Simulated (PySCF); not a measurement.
# C₇H₁₁NSi: what the fields show

```xyz
20

C     1.0262    2.6380    0.5995
C     0.6741    1.5017    0.4688
C     0.2859    0.1080    0.2298
C     0.5066   -0.7056    1.5089
C    -1.1378    0.0979   -0.1147
C    -2.2934    0.1008   -0.4326
C    -3.6953    0.0975   -0.7884
N     1.0463   -0.4523   -0.8805
Si    2.6721   -1.0052   -0.8057
H     1.3262    3.6337    0.7420
H     1.5414   -0.6187    1.8302
H    -0.1435   -0.3331    2.2979
H     0.2761   -1.7503    1.3167
H    -3.8463   -0.4745   -1.7036
H    -4.0407    1.1188   -0.9477
H    -4.2817   -0.3543    0.0114
H     0.7426   -0.0467   -1.7538
H     3.0023   -1.2868   -2.2011
H     2.7103   -2.2218    0.0112
H     3.6234   -0.0364   -0.2391
```

Geometry: GFN2-xTB.

Computed with PySCF, PBE0/pcSseg-1, SCF density, gas phase, non-relativistic.

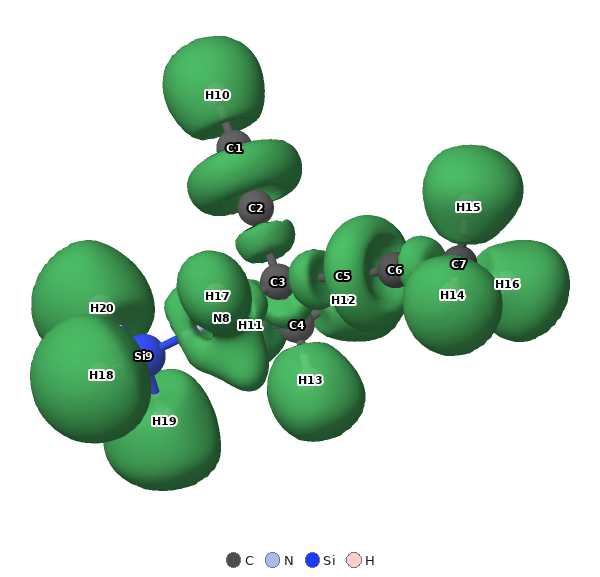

Figure 1. Isosurface of the electron localisation function at 0.75 (green), seen at a tilt. Core shells and regions of very low density are left out.

Question: Identify the bonds, lone pairs and shells in this picture.

Answer: The ELF exceeds this value in six regions between bonded C–C atoms (shared pairs), ten regions around hydrogen nuclei and one joined region spread over several atoms (H, N), in which their bonds and any lone pairs are merged. Along the contacts the grid gives the following. C–C (1.20 Å): the ELF peaks at about 0.85 between the atoms (a short, multiple covalent bond). C–N (1.46 Å): the ELF peaks at about 0.90 between the atoms; a covalent bond.

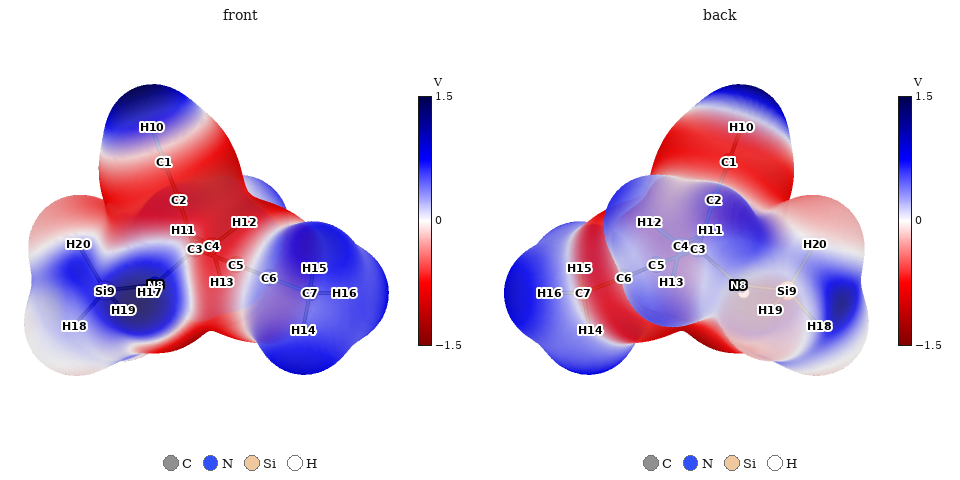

Figure 2. The molecular electrostatic potential painted on the density surface at 0.002 e/bohr³, seen from the front and from behind; the colour scale runs from red (negative) to blue (positive).

Question: Which sites attract a positive test charge, and which a negative one?

Answer: A positive charge is drawn to the negative regions and a negative charge to the positive ones. The most negative region (about −1.2 V) lies over N8, the most positive (about +1.4 V) over H10 and H17. N8 is a likely acceptor of a hydrogen bond.

Question: How polar is the molecule by this calculation?

Answer: Its dipole moment is 1.28 D.

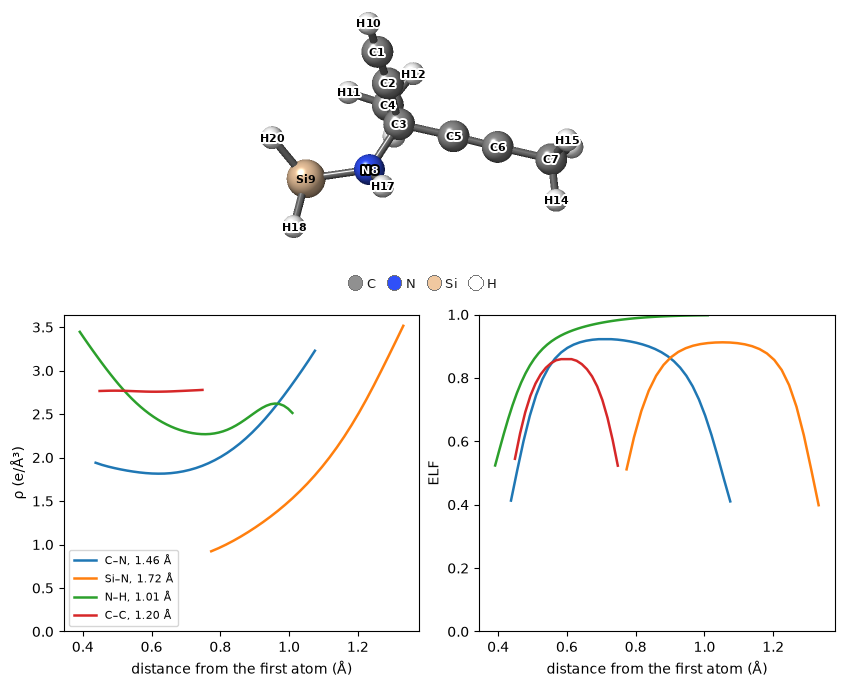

Figure 3. Electron density and electron localisation function along straight lines between neighbouring atoms. The curves leave out the atomic cores. The structure is drawn too.

Question: Compare the contacts.

Answer: C–N (1.46 Å): ρ is about 1.9 e/Å³ halfway; the ELF peaks at about 0.90 between the atoms (a covalent bond).
Si–N (1.72 Å): the density is about 1.1 e/Å³ at the midpoint; the ELF peaks at about 0.90 between the atoms, as expected for a polar covalent bond.
N–H (1.01 Å): ρ at the midpoint is about 2.8 e/Å³; the ELF climbs to about 1 towards the hydrogen, as it does in any bond to H; an ordinary covalent bond to hydrogen.
C–C (1.20 Å): ρ at the midpoint is about 2.8 e/Å³; the ELF peaks at about 0.85 between the atoms; a multiple bond.

The PBE0/pcSseg-1 NMR shielding run behind this (20 atoms in its input) took 3.1 min on one thread of Intel Xeon at 2.5 GHz, with a peak memory of 1 GiB. The host was shared, so the time is rough.
